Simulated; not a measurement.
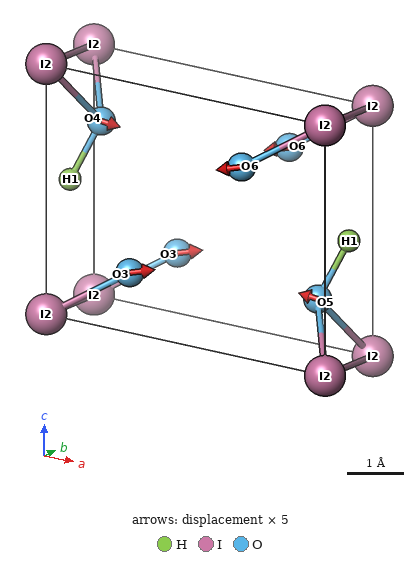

A relaxation of crystalline HIO4 (built on the CaPbI4-10 type type). The starting structure is drawn; red arrows show the displacements (the part carried along by the change of the cell is left out), 5 times their true length.

Style: ball-and-stick. Shown: the cell of the calculation, slightly off an axis.

Level of theory: DFT, r2SCAN+rVV10, plane waves, PAW.

Input
```yaml
crystal:
  lattice:
    - [5.3076549882, 0.0, -0.4118892926]
    - [0.0, 3.2080116379, 0.0]
    - [-0.470831455, 0.0, 4.534831066]
  atoms:
    - { symbol: H, position: [0.0, 0.5, 0.5] }
    - { symbol: I, position: [0.0, 0.0, 0.0] }
    - { symbol: O, position: [0.299179598, 0.0, 0.2394963192] }
    - { symbol: O, position: [0.1117088345, 0.5, 0.7600630174] }
    - { symbol: O, position: [0.8882911655, 0.5, 0.2399369826] }
    - { symbol: O, position: [0.700820402, 0.0, 0.7605036808] }
kpoints:
  mp_grid: { grid: [4, 8, 6] }
hamiltonian:
  xc: r2scan
  dispersion: rvv10
scf:
  occupations: { method: fermi_dirac, width: 0.03 }
relax:
  f_tol: 0.01
  cell: {}
  max_steps: 120
```

Run as
```bash
dft run input.yaml --threads 2 --pin off --max-ram 2211MiB --backend cpu --events-out ev --progress --plain --runs-dir out
```

> Atoms of which element are displaced furthest, and by how much?

Oxygen: up to 0.10 Å, against 0.00 Å for hydrogen.

> What happened in the run?

The largest moves relative to the cell, 0.10 Å, are those of O3 and O6. O6 goes along [−3 0 −1]. H and I stay in place. Cell: a 5.324 → 4.807 Å (−9.7 %), b 3.208 → 3.191 Å (−0.5 %), c 4.559 → 4.469 Å (−2.0 %), β 100.4° → 98.6°. Volume −11.5 %. Among the contacts that change: I2–O4 2.087 → 2.070 Å, I2–I2 3.208 → 3.191 Å, I2–O3 1.762 → 1.753 Å. The space group stays P2/m (No. 10). Over 7 accepted moves (9 points after the start) the energy falls by 11.5 meV per atom. Largest force component: 0.29 eV/Å at the start, 0.0032 eV/Å at the end. Pressure: −3.09 GPa at the start and −0.03 GPa at the end. The SCF was repeated twice at an unchanged geometry on a basis and grid sized afresh for the cell, which shifted the energy by 1.0 meV per atom at most. Cost: 64 s on 2 threads of Intel(R) Xeon(R) 6975P-C (Granite Rapids) (shared host), peak memory 0.75 GiB.
